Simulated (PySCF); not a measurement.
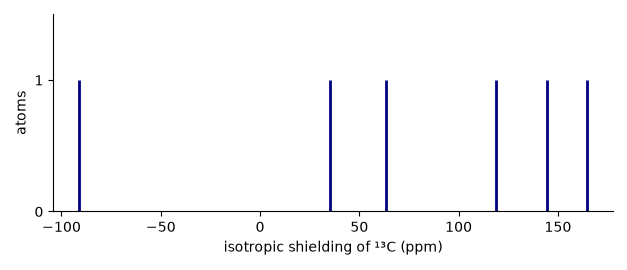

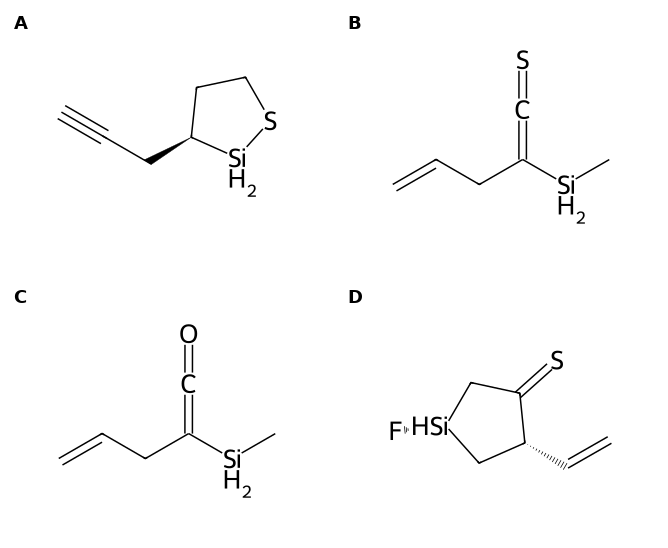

The sticks are computed shieldings of one of the molecules, for one fixed geometry (GFN2-xTB) with near-equal lines merged to their mean. Low shielding means a high chemical shift. Method: GIAO PBE0/pcSseg-1 NMR shielding, non-relativistic, gas phase (PySCF 2.14.0).

**Which molecule gives this pattern?**

D, `C=C[C@@H]1C[Si@H](F)CC1=S`. Its 6 C atoms give lines at −91.4, 35.2, 63.6, 118.8, 144.6, 164.9 ppm.

The geometry is semi-empirical. Around Si such bond lengths and angles can be off by a tenth of an ångström or more and by several degrees, and values that hang on the shape move with them.

Cost: 4 timed runs behind this (PBE0/pcSseg-1 NMR shielding; inputs of 18 atoms) took 67 to 91 s of wall time each, on one thread of Arm Neoverse N1. The hosts were shared with other jobs, which can slow a run.
